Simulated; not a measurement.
FHOSi···HF

The calculation's input:

```
crystal:
  periodic: [false, false, false]
  atoms:
    - { symbol: Si, position_ang: [0.0, 0.0, 0.0] }
    - { symbol: H, position_ang: [0.8854, 0.0, 1.4041] }
    - { symbol: F, position_ang: [1.7331, 0.0, 0.448] }
    - { symbol: F, position_ang: [-0.7489, 1.2974, -0.5295] }
    - { symbol: O, position_ang: [-0.7913, -1.3709, -0.5594] }
    - { symbol: H, position_ang: [-1.2459, -1.8365, 0.2129] }
basis:
  gaussian: { orbitals: def2-SVP }
hamiltonian:
  xc: { name: BHLYP }
  dispersion: d4
relax:
  f_tol: 0.15
  max_steps: 25
  restrain:
    - { distance: [1, 2], at: 0.92, k: 30.0 }
    - { distance: [0, 1], at: 2.66, k: 30.0 }
    - { distance: [0, 2], at: 2.79, k: 30.0 }
output:
  orbitals: {}
```

Launched as:

```sh
dft run input.yaml --threads 1 --pin off --max-ram 2048MiB --backend cpu --events-out ev --progress --plain --runs-dir out
```

The fields are those of the run's last geometry, not of the input's.

Level of theory: RKS BHLYP-D4/def2-SVP.

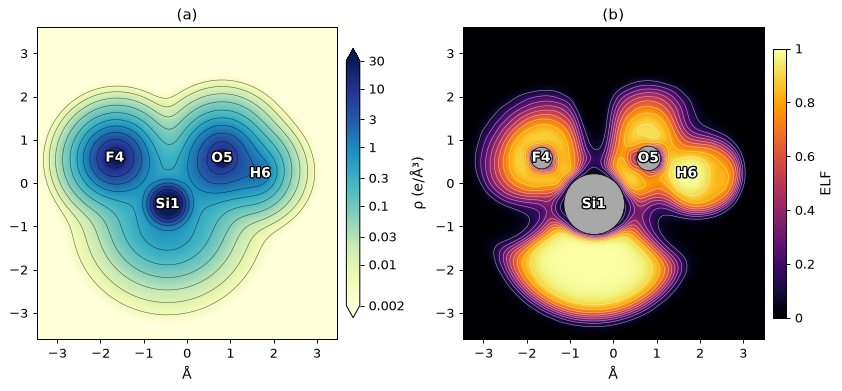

Figure 1. (a) total electron density; (b) electron localisation function on the plane of atoms Si1, O5 and H6. Grey discs cover the atomic cores in the ELF map.

Question: Read the bonding off the picture.

Answer: The plane passes through Si, F, O and H nuclei.
Si–F (1.62 Å): ρ is about 1 e/Å³ halfway; the ELF peaks at about 0.85 in the valence shell of F, 0.5 Å from its nucleus, and is about 0.40 at the midpoint.
Si–O (1.64 Å): ρ at the midpoint is about 1.1 e/Å³; the ELF peaks at about 0.90 between the atoms (a shared but strongly polarised pair).
O–H (0.95 Å): ρ at the midpoint is about 3.7 e/Å³; the ELF climbs to about 1 towards the hydrogen, as it does in any bond to H: an ordinary covalent bond to hydrogen.
The ELF also peaks beside Si1, F4 and O5, away from the bonds: lone-pair regions.

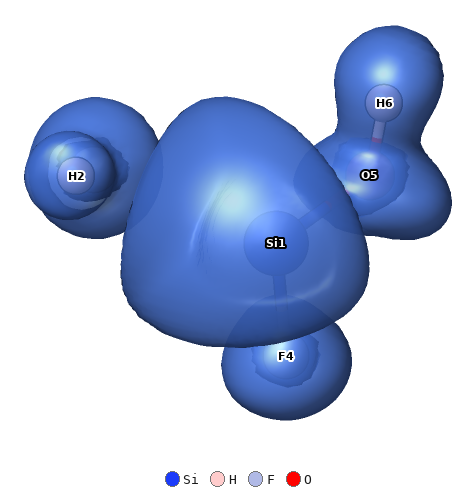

Figure 2. Isosurface of the ELF at 0.75 (blue), seen at a tilt. Core shells and regions of very low density are left out.

Question: Where are the electrons localised?

Answer: The ELF exceeds this value in one lobe on Si, pointing away from the bonds (lone pairs), one region wrapped around F (its lone pairs, merged into a ring or cap), one joined region spread over several atoms (F, H), in which their bonds and any lone pairs are merged and one joined region spread over several atoms (H, O), in which their bonds and any lone pairs are merged.


Si1···F3 (2.79 Å): the ELF dips to about 0.05 between them.

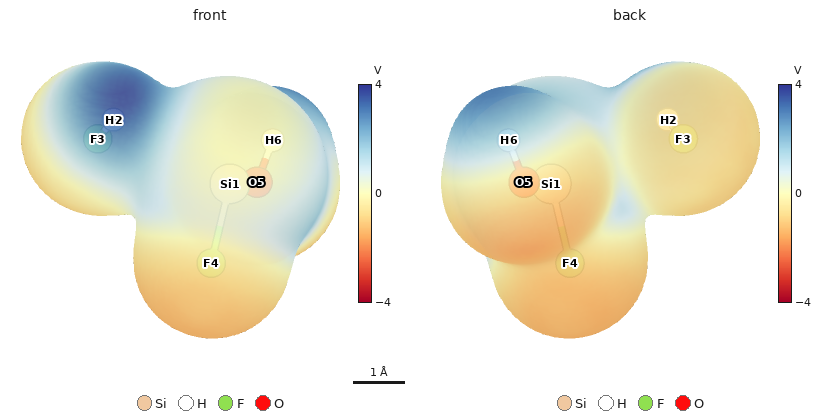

Figure 3. The molecular electrostatic potential painted on the density surface at 0.002 e/bohr³, seen from the front and from behind; the colour scale runs from red (negative) to blue (positive).

Question: Describe the electrostatic potential map.

Answer: The most negative region (about −1.6 V) lies over O5, the most positive (about +3.6 V) over H2. O5 is a likely acceptor of a hydrogen bond.

Run time: the BHLYP-D4/def2-SVP relaxation behind this (6 atoms in its input) needed 21 s of wall time on one thread of Arm Neoverse V2, with a peak memory of 0.14 GiB. The host was shared, so the time is rough. The program was a development build.
